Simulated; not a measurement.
# ZrNH$_{2}$Cl$_{3}$: molecular dynamics

- system: ZrNH$_{2}$Cl$_{3}$
- method: RKS PBE-D4/def2-SVP

One setting was made poor on purpose. It belongs to a series of runs on one base structure; here: dynamics from the start. Figures and captions count atoms from 1; the log counts them from 0 in places.

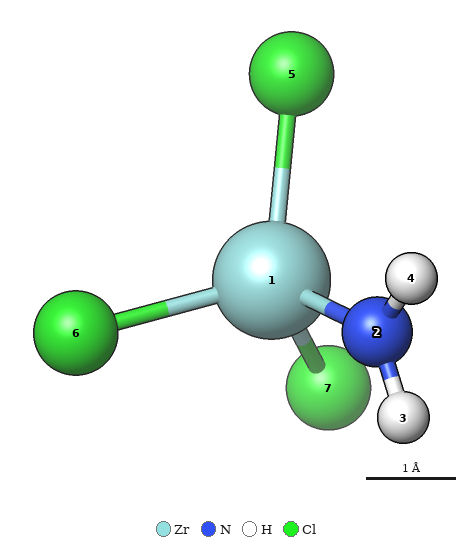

Figure 1. The structure as given in the input (ball-and-stick view, seen at a tilt; atoms are numbered from 1 in the order of the input). Sticks mark near contacts.

**The input**
```yaml
crystal:
  periodic: [false, false, false]
  atoms:
    - { symbol: Zr, position_ang: [0.02076, -0.01544, 0.008794] }
    - { symbol: "N", position_ang: [0.015766, -0.017329, 2.01232] }
    - { symbol: H, position_ang: [-0.788759, -0.262018, 2.603734] }
    - { symbol: H, position_ang: [0.799522, 0.258532, 2.617156] }
    - { symbol: Cl, position_ang: [2.273218, 0.039205, -0.663067] }
    - { symbol: Cl, position_ang: [-1.129402, 1.910563, -0.723968] }
    - { symbol: Cl, position_ang: [-1.188505, -1.913514, -0.682569] }
basis:
  gaussian: { orbitals: def2-SVP }
hamiltonian:
  xc: pbe
  dispersion: d4
md:
  timestep: 2.5
  n_steps: 40
  ensemble: nvt_langevin
  temperature: 200.0
  initial_velocities: maxwell_boltzmann
  seed: 384584
  friction: 0.02
```

Launched with:
```bash
dft run input.yaml --threads 2 --pin off --max-ram 3072MiB --backend cpu --events-out ev --progress --plain --runs-dir out
```

**The program's output**
```
Engine: dft, aarch64-unknown-linux-gnu
Functional definition: PBE
  parameter kappa = 0.804
  parameter beta = 0.06672455060314922
  exchange = pbe_x(kappa = kappa, mu = beta*pi^2/3)
  correlation = pbe_c(beta = beta)
1151 factors; their error is unknown
mean field evaluation 1: about -40339.9255 eV, gradient 6.7e1 eV
mean field evaluation 2: about -40264.3035 eV, gradient 1.6e2 eV
mean field evaluation 4: about -40347.0932 eV, gradient 2.8e1 eV
mean field evaluation 8: about -40349.2027 eV, gradient 1.7e-1 eV
mean field evaluation 16: about -40349.1496 eV, gradient 3.9e-4 eV
mean field -40349.14957221 eV, -1482.8038971429 hartree, gradient 6.2e-6 eV, S^2 0.000000; 0 other end points of the search recorded, 0 dependent functions left out
the calculation of the forces begins
reference -40349.14965799 eV, -1482.8039002950 hartree; 36, 36 occupied and 73, 73 virtual orbitals, 1151 factors
md step     0: t =     0.00 fs  T =   171.4 K  F+E_penalty+E_count = -40349.38016659 eV  E_kin = 0.155112 eV  (29 SCF iters)
these checks for a lower state are left out or cut short: starts, cluster_reference, orbital_swaps, neighbouring_geometries, increment
1151 factors; their error is unknown
mean field -40349.05147014 eV, -1482.8002919584 hartree, gradient 1.2e-5 eV, S^2 0.000000; 0 other end points of the search recorded, 0 dependent functions left out
[... from here on the field's lines of each further geometry are left out, up to the last ...]
md step     1: t =     2.50 fs  T =   133.8 K  F+E_penalty+E_count = -40349.28322767 eV  E_kin = 0.121093 eV  (30 SCF iters, 11 dispersion substeps)
md step     2: t =     5.00 fs  T =   159.2 K  F+E_penalty+E_count = -40349.24792212 eV  E_kin = 0.144012 eV  (30 SCF iters, 11 dispersion substeps)
md step     3: t =     7.50 fs  T =   207.9 K  F+E_penalty+E_count = -40349.32695723 eV  E_kin = 0.188088 eV  (29 SCF iters, 11 dispersion substeps)
md step     4: t =    10.00 fs  T =   165.7 K  F+E_penalty+E_count = -40349.09395582 eV  E_kin = 0.149905 eV  (31 SCF iters, 11 dispersion substeps)
md step     5: t =    12.50 fs  T =   209.8 K  F+E_penalty+E_count = -40349.03278744 eV  E_kin = 0.189797 eV  (31 SCF iters, 11 dispersion substeps)
md step     6: t =    15.00 fs  T =   243.0 K  F+E_penalty+E_count = -40349.10854489 eV  E_kin = 0.219846 eV  (29 SCF iters, 11 dispersion substeps)
md step     7: t =    17.50 fs  T =   107.8 K  F+E_penalty+E_count = -40348.90387385 eV  E_kin = 0.097570 eV  (36 SCF iters, 11 dispersion substeps)
md step     8: t =    20.00 fs  T =   267.4 K  F+E_penalty+E_count = -40348.99140872 eV  E_kin = 0.241971 eV  (35 SCF iters, 11 dispersion substeps)
md step     9: t =    22.50 fs  T =   286.5 K  F+E_penalty+E_count = -40348.97831582 eV  E_kin = 0.259206 eV  (29 SCF iters, 11 dispersion substeps)
md step    10: t =    25.00 fs  T =   226.1 K  F+E_penalty+E_count = -40349.09519705 eV  E_kin = 0.204582 eV  (36 SCF iters, 11 dispersion substeps)
md step    11: t =    27.50 fs  T =   270.8 K  F+E_penalty+E_count = -40349.32330262 eV  E_kin = 0.245018 eV  (30 SCF iters, 11 dispersion substeps)
md step    12: t =    30.00 fs  T =   177.9 K  F+E_penalty+E_count = -40349.22997292 eV  E_kin = 0.160966 eV  (30 SCF iters, 11 dispersion substeps)
md step    13: t =    32.50 fs  T =   201.0 K  F+E_penalty+E_count = -40349.28772040 eV  E_kin = 0.181830 eV  (30 SCF iters, 11 dispersion substeps)
md step    14: t =    35.00 fs  T =   223.3 K  F+E_penalty+E_count = -40349.29289030 eV  E_kin = 0.202081 eV  (29 SCF iters, 11 dispersion substeps)
md step    15: t =    37.50 fs  T =   159.7 K  F+E_penalty+E_count = -40349.21777323 eV  E_kin = 0.144523 eV  (31 SCF iters, 11 dispersion substeps)
md step    16: t =    40.00 fs  T =   232.4 K  F+E_penalty+E_count = -40349.26511439 eV  E_kin = 0.210257 eV  (29 SCF iters, 11 dispersion substeps)
md step    17: t =    42.50 fs  T =   193.9 K  F+E_penalty+E_count = -40349.22872308 eV  E_kin = 0.175409 eV  (29 SCF iters, 11 dispersion substeps)
md step    18: t =    45.00 fs  T =   227.9 K  F+E_penalty+E_count = -40349.24229472 eV  E_kin = 0.206236 eV  (30 SCF iters, 11 dispersion substeps)
md step    19: t =    47.50 fs  T =   219.5 K  F+E_penalty+E_count = -40349.24831593 eV  E_kin = 0.198643 eV  (29 SCF iters, 11 dispersion substeps)
md step    20: t =    50.00 fs  T =   237.8 K  F+E_penalty+E_count = -40349.28191629 eV  E_kin = 0.215168 eV  (30 SCF iters, 11 dispersion substeps)
md step    21: t =    52.50 fs  T =   256.4 K  F+E_penalty+E_count = -40349.23301022 eV  E_kin = 0.231994 eV  (31 SCF iters, 11 dispersion substeps)
md step    22: t =    55.00 fs  T =   335.0 K  F+E_penalty+E_count = -40349.18003354 eV  E_kin = 0.303095 eV  (31 SCF iters, 11 dispersion substeps)
md step    23: t =    57.50 fs  T =   335.1 K  F+E_penalty+E_count = -40349.20906609 eV  E_kin = 0.303180 eV  (29 SCF iters, 13 dispersion substeps)
md step    24: t =    60.00 fs  T =   247.9 K  F+E_penalty+E_count = -40349.07594439 eV  E_kin = 0.224328 eV  (30 SCF iters, 13 dispersion substeps)
md step    25: t =    62.50 fs  T =   269.1 K  F+E_penalty+E_count = -40349.16476043 eV  E_kin = 0.243480 eV  (31 SCF iters, 13 dispersion substeps)
md step    26: t =    65.00 fs  T =   224.3 K  F+E_penalty+E_count = -40349.15966840 eV  E_kin = 0.202995 eV  (31 SCF iters, 13 dispersion substeps)
md step    27: t =    67.50 fs  T =   149.5 K  F+E_penalty+E_count = -40349.05244918 eV  E_kin = 0.135264 eV  (30 SCF iters, 13 dispersion substeps)
md step    28: t =    70.00 fs  T =   148.8 K  F+E_penalty+E_count = -40349.12729670 eV  E_kin = 0.134611 eV  (30 SCF iters, 13 dispersion substeps)
md step    29: t =    72.50 fs  T =   162.6 K  F+E_penalty+E_count = -40349.10648077 eV  E_kin = 0.147116 eV  (32 SCF iters, 13 dispersion substeps)
md step    30: t =    75.00 fs  T =   166.5 K  F+E_penalty+E_count = -40349.13234692 eV  E_kin = 0.150662 eV  (30 SCF iters, 13 dispersion substeps)
md step    31: t =    77.50 fs  T =   221.0 K  F+E_penalty+E_count = -40349.19319300 eV  E_kin = 0.199952 eV  (31 SCF iters, 13 dispersion substeps)
md step    32: t =    80.00 fs  T =   159.0 K  F+E_penalty+E_count = -40349.20898116 eV  E_kin = 0.143869 eV  (30 SCF iters, 13 dispersion substeps)
md step    33: t =    82.50 fs  T =   188.6 K  F+E_penalty+E_count = -40349.23011452 eV  E_kin = 0.170647 eV  (30 SCF iters, 13 dispersion substeps)
md step    34: t =    85.00 fs  T =   206.6 K  F+E_penalty+E_count = -40349.23490874 eV  E_kin = 0.186936 eV  (29 SCF iters, 13 dispersion substeps)
md step    35: t =    87.50 fs  T =   202.1 K  F+E_penalty+E_count = -40349.24114912 eV  E_kin = 0.182822 eV  (30 SCF iters, 13 dispersion substeps)
md step    36: t =    90.00 fs  T =   192.0 K  F+E_penalty+E_count = -40349.24332625 eV  E_kin = 0.173763 eV  (29 SCF iters, 13 dispersion substeps)
md step    37: t =    92.50 fs  T =   187.5 K  F+E_penalty+E_count = -40349.24326035 eV  E_kin = 0.169670 eV  (30 SCF iters, 13 dispersion substeps)
md step    38: t =    95.00 fs  T =   212.9 K  F+E_penalty+E_count = -40349.25234537 eV  E_kin = 0.192661 eV  (30 SCF iters, 13 dispersion substeps)
md step    39: t =    97.50 fs  T =   253.0 K  F+E_penalty+E_count = -40349.25357979 eV  E_kin = 0.228952 eV  (29 SCF iters, 13 dispersion substeps)
the calculation of the forces begins
reference -40349.00780280 eV, -1482.7986872133 hartree; 36, 36 occupied and 73, 73 virtual orbitals, 1151 factors
1151 factors; their error is unknown
mean field evaluation 352: about -40346.9200 eV, gradient 2.8e1 eV
mean field -40349.00771777 eV, -1482.7986840883 hartree, gradient 2.7e-5 eV, S^2 0.000000; 1 other end points of the search recorded, 0 dependent functions left out
the calculation of the forces begins
reference -40349.00780280 eV, -1482.7986872133 hartree; 36, 36 occupied and 73, 73 virtual orbitals, 1151 factors
md step    40: t =   100.00 fs  T =   275.4 K  F+E_penalty+E_count = -40349.24156820 eV  E_kin = 0.249155 eV  (30 SCF iters, 13 dispersion substeps)
```

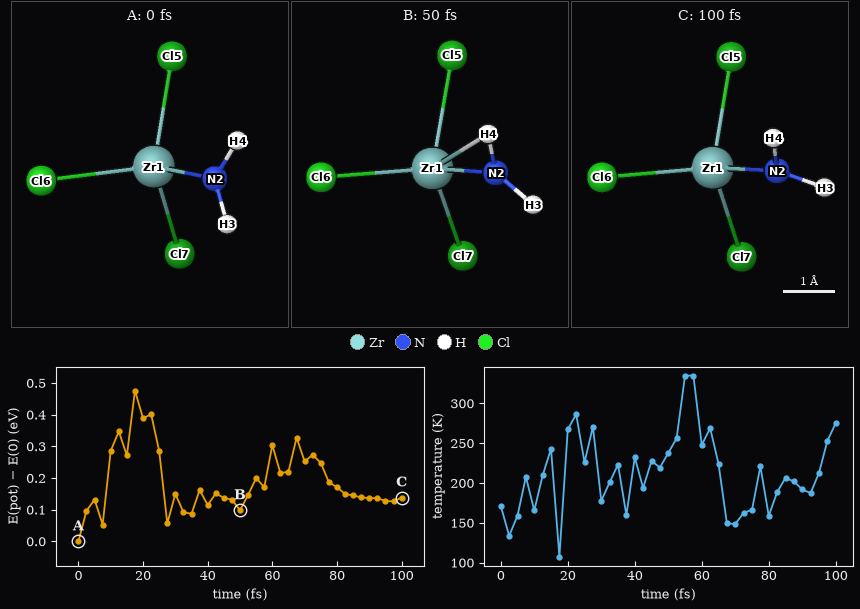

Figure 2. Frames of the molecular dynamics (ball-and-stick, seen at a tilt) above the curves, on which the letters mark them. The trajectory kept here has 41 frames over 100 fs. The temperature starts at 171 K, ranges from 108 to 335 K and averages 221 K over the second half. The potential energy ends 0.139 eV above its first value. After an unweighted best fit of the last frame on the first, the root-mean-square displacement is 0.43 Å, and H3 has moved furthest (0.84 Å).

```
Total energy: -40349.24165324 eV, -1482.8072810581 hartree
Atom 0 at     0.073288    -0.009207     0.031090 Å, force    -0.486004    -0.453384     0.315113 eV/Å
Atom 1 at     0.433403     0.102833     1.987420 Å, force     0.278092     1.491122    -0.260765 eV/Å
Atom 2 at     0.525690    -0.631914     2.654563 Å, force    -0.119175    -1.240930     0.878797 eV/Å
Atom 3 at     0.930585     0.912990     2.414509 Å, force    -0.335235    -0.205486    -0.344539 eV/Å
Atom 4 at     2.261004     0.118738    -0.722767 Å, force     0.599512    -0.044847    -0.503854 eV/Å
Atom 5 at    -1.074634     1.891466    -0.676639 Å, force    -0.148612     0.363671    -0.076157 eV/Å
Atom 6 at    -1.172487    -1.988952    -0.354294 Å, force     0.211422     0.089855    -0.008596 eV/Å
Dipole moment:     0.172123    -0.009257     0.525769 e Å
```

**Trajectory as extended XYZ (Å, eV, eV/Å), 14 of the 41 frames kept, from step=0 to step=40**
```
7
Properties=species:S:1:pos:R:3:forces:R:3 step=0 time_fs=0.0 energy=-40349.38017 temperature=171.4
Zr    0.0208   -0.0154    0.0088    0.0026  -0.0020   0.0084
N     0.0158   -0.0173    2.0123   -0.0029  -0.0016  -0.0086
H    -0.7888   -0.2620    2.6037    0.0027   0.0017   0.0016
H     0.7995    0.2585    2.6172    0.0001   0.0021   0.0005
Cl    2.2732    0.0392   -0.6631   -0.0005   0.0003   0.0006
Cl   -1.1294    1.9106   -0.7240   -0.0004   0.0012   0.0006
Cl   -1.1885   -1.9135   -0.6826   -0.0017  -0.0018  -0.0031
7
Properties=species:S:1:pos:R:3:forces:R:3 step=3 time_fs=7.5 energy=-40349.32696 temperature=207.9
Zr    0.0218   -0.0260    0.0021   -0.3013   0.0721  -0.2889
N     0.0473   -0.0078    1.9841    0.7840   0.4082   1.4657
H    -0.7794   -0.3369    2.5098    0.1605   0.0663   0.0278
H     0.7734    0.3523    2.6802   -1.0499  -0.5257  -1.0360
Cl    2.2486    0.0538   -0.6499    0.4299   0.0088  -0.1628
Cl   -1.1165    1.9148   -0.7172   -0.0069   0.0120  -0.0112
Cl   -1.1923   -1.9279   -0.6755   -0.0162  -0.0418   0.0053
7
Properties=species:S:1:pos:R:3:forces:R:3 step=6 time_fs=15.0 energy=-40349.10855 temperature=243.0
Zr    0.0155   -0.0417   -0.0021   -0.4792   0.2304  -0.5960
N     0.0842   -0.0131    1.9589    1.7963   1.2127   3.1304
H    -0.7266   -0.4107    2.4552   -0.0086  -0.0084   0.1726
H     0.7730    0.4322    2.7470   -1.9819  -1.3023  -2.3995
Cl    2.2270    0.0572   -0.6363    0.7361   0.0176  -0.2963
Cl   -1.1114    1.9145   -0.7120    0.0042  -0.0100  -0.0038
Cl   -1.2001   -1.9424   -0.6653   -0.0670  -0.1401  -0.0074
7
Properties=species:S:1:pos:R:3:forces:R:3 step=9 time_fs=22.5 energy=-40348.97832 temperature=286.5
Zr    0.0031   -0.0498   -0.0047   -0.1899   0.2254  -0.1420
N     0.1135   -0.0122    1.9672    1.9658   1.5377   3.1682
H    -0.6342   -0.4960    2.4973    0.2158   0.1468   0.1029
H     0.8195    0.5188    2.7409   -2.4095  -1.8145  -2.6782
Cl    2.2203    0.0582   -0.6351    0.6726   0.0165  -0.3180
Cl   -1.1034    1.9037   -0.7038   -0.0998   0.1603  -0.0782
Cl   -1.1970   -1.9566   -0.6380   -0.1550  -0.2723  -0.0546
7
Properties=species:S:1:pos:R:3:forces:R:3 step=12 time_fs=30.0 energy=-40349.22997 temperature=177.9
Zr   -0.0064   -0.0551   -0.0147    0.1171   0.0167   0.8244
N     0.1448   -0.0054    1.9952    1.6578   1.5852   0.4284
H    -0.4889   -0.5189    2.5975   -0.2799  -0.2188   0.5807
H     0.8313    0.6211    2.5826   -1.6071  -1.4728  -1.2388
Cl    2.2201    0.0660   -0.6412    0.5507   0.0111  -0.3141
Cl   -1.0877    1.8940   -0.6902   -0.2444   0.4082  -0.1845
Cl   -1.1985   -1.9713   -0.6041   -0.1942  -0.3297  -0.0961
7
Properties=species:S:1:pos:R:3:forces:R:3 step=15 time_fs=37.5 energy=-40349.21777 temperature=159.7
Zr   -0.0094   -0.0527   -0.0225    0.2436  -0.2614   1.3586
N     0.1740   -0.0054    2.0055    1.6053   1.7944   0.1594
H    -0.2840   -0.4644    2.7815   -0.5395  -0.5245   0.3356
H     0.8627    0.6901    2.4980   -1.2704  -1.2949  -1.2264
Cl    2.2292    0.0669   -0.6499    0.3748   0.0041  -0.2984
Cl   -1.0829    1.8961   -0.6826   -0.2896   0.4934  -0.2231
Cl   -1.1989   -1.9872   -0.5731   -0.1240  -0.2112  -0.1057
7
Properties=species:S:1:pos:R:3:forces:R:3 step=18 time_fs=45.0 energy=-40349.24229 temperature=227.9
Zr   -0.0055   -0.0491   -0.0137    0.2889  -0.3252   1.1118
N     0.2007    0.0050    2.0114    1.3388   1.9246  -2.1922
H    -0.1576   -0.4609    2.8048   -0.6102  -0.7752   1.4659
H     0.8736    0.7876    2.2806   -0.8758  -1.0618  -0.0230
Cl    2.2542    0.0661   -0.6639    0.0155  -0.0080  -0.1874
Cl   -1.0850    1.9139   -0.6822   -0.1532   0.2615  -0.1184
Cl   -1.1940   -2.0046   -0.5436   -0.0040  -0.0158  -0.0567
7
Properties=species:S:1:pos:R:3:forces:R:3 step=22 time_fs=55.0 energy=-40349.18003 temperature=335.0
Zr    0.0033   -0.0379    0.0046    0.4324  -0.3086  -0.3025
N     0.2639    0.0377    1.9665    0.0343   0.3196   2.9235
H    -0.0367   -0.4897    2.8737    0.4649   0.8560  -2.0235
H     0.8086    0.8829    2.3415   -0.6569  -1.0813  -0.6313
Cl    2.3035    0.0734   -0.6711   -0.5513  -0.0293  -0.0600
Cl   -1.1017    1.9424   -0.6725    0.0596  -0.0953   0.0266
Cl   -1.1905   -2.0320   -0.5088    0.2170   0.3390   0.0672
7
Properties=species:S:1:pos:R:3:forces:R:3 step=25 time_fs=62.5 energy=-40349.16476 temperature=269.1
Zr    0.0045   -0.0272    0.0175    0.5622  -0.1273  -1.1503
N     0.3347    0.0591    1.9469   -0.6629  -0.6785   2.6813
H     0.0223   -0.5697    2.7787    0.5921   1.1440  -1.6808
H     0.7855    0.9037    2.3581   -0.1178  -0.3805  -0.1702
Cl    2.3354    0.0767   -0.6766   -0.9269  -0.0388   0.0139
Cl   -1.1203    1.9738   -0.6686    0.2457  -0.4199   0.1631
Cl   -1.1826   -2.0474   -0.4818    0.3075   0.5010   0.1430
7
Properties=species:S:1:pos:R:3:forces:R:3 step=28 time_fs=70.0 energy=-40349.12730 temperature=148.8
Zr    0.0089   -0.0239    0.0246    0.6262   0.1522  -1.2876
N     0.3993    0.0755    1.9428   -1.0677  -1.5073   1.7358
H     0.0957   -0.6764    2.6645    0.6842   1.5471  -1.1690
H     0.7865    0.9140    2.3848    0.1159  -0.0106   0.3253
Cl    2.3455    0.0760   -0.6826   -1.0174  -0.0481  -0.0034
Cl   -1.1384    1.9811   -0.6725    0.3575  -0.5932   0.2389
Cl   -1.1752   -2.0486   -0.4551    0.3013   0.4599   0.1601
7
Properties=species:S:1:pos:R:3:forces:R:3 step=31 time_fs=77.5 energy=-40349.19319 temperature=221.0
Zr    0.0159   -0.0226    0.0264    0.5683   0.3795  -0.4275
N     0.4239    0.0792    1.9734   -1.3175  -2.1438  -0.1202
H     0.2498   -0.6947    2.6619    0.0829   0.5642  -0.6063
H     0.8370    0.8284    2.4663    0.8531   1.5378   0.8642
Cl    2.3258    0.0817   -0.6962   -0.8375  -0.0631  -0.0670
Cl   -1.1481    1.9692   -0.6831    0.3863  -0.6177   0.2467
Cl   -1.1713   -2.0374   -0.4267    0.2643   0.3431   0.1101
7
Properties=species:S:1:pos:R:3:forces:R:3 step=34 time_fs=85.0 energy=-40349.23491 temperature=206.6
Zr    0.0279   -0.0223    0.0218    0.4898   0.4673   0.7000
N     0.4296    0.0867    2.0175   -1.1340  -1.0748  -1.6974
H     0.3650   -0.7081    2.6511   -0.1221  -0.3050   0.2589
H     0.9210    0.8208    2.4691    0.7842   1.2808   0.7117
Cl    2.3003    0.0888   -0.7066   -0.4756  -0.0687  -0.1751
Cl   -1.1390    1.9450   -0.6846    0.2890  -0.4325   0.1698
Cl   -1.1629   -2.0208   -0.3960    0.1688   0.1329   0.0322
7
Properties=species:S:1:pos:R:3:forces:R:3 step=37 time_fs=92.5 energy=-40349.24326 temperature=187.5
Zr    0.0490   -0.0178    0.0227    0.1113   0.1288   0.9821
N     0.4334    0.0969    2.0251   -0.2506   1.3178  -2.0009
H     0.4430   -0.6766    2.6428   -0.0482  -1.2882   1.2119
H     0.9744    0.8824    2.4121   -0.0959  -0.0950   0.0759
Cl    2.2795    0.1054   -0.7135    0.0232  -0.0615  -0.3233
Cl   -1.1093    1.9188   -0.6793    0.0942  -0.0787   0.0546
Cl   -1.1650   -2.0060   -0.3707    0.1659   0.0767  -0.0003
7
Properties=species:S:1:pos:R:3:forces:R:3 step=40 time_fs=100.0 energy=-40349.24157 temperature=275.4
Zr    0.0733   -0.0092    0.0311   -0.4860  -0.4534   0.3151
N     0.4334    0.1028    1.9874    0.2781   1.4911  -0.2608
H     0.5257   -0.6319    2.6546   -0.1192  -1.2409   0.8788
H     0.9306    0.9130    2.4145   -0.3352  -0.2055  -0.3445
Cl    2.2610    0.1187   -0.7228    0.5995  -0.0448  -0.5039
Cl   -1.0746    1.8915   -0.6766   -0.1486   0.3637  -0.0762
Cl   -1.1725   -1.9890   -0.3543    0.2114   0.0899  -0.0086
```

**Key numbers**

| quantity | value |
| --- | --- |
| outcome | finished |
| mean temperature over the second half | 221 K |
| trajectory | 40 steps, 100 fs |
| ensemble | nvt_langevin |
| temperature in the input | 200.0 K |
| time step | 2.5 fs |
| potential energy (last step) | −40349.2417 eV |
| mean-field energy (last step) | −40349.0078 eV |
| largest force (length of the vector) (last step) | 1.539 eV/Å |
| hardware | 2 threads of Arm Neoverse V2, 24 GiB of memory available, shared host |
| wall time | 1.9 min (CPU time 3.7 min) |
| peak memory | 0.15 GiB |

**Remarks**

A deliberately poor setting: time step. So short a trajectory is not equilibrated. The logged temperature at the start can lie below the typed one, since it is counted over all degrees of freedom.
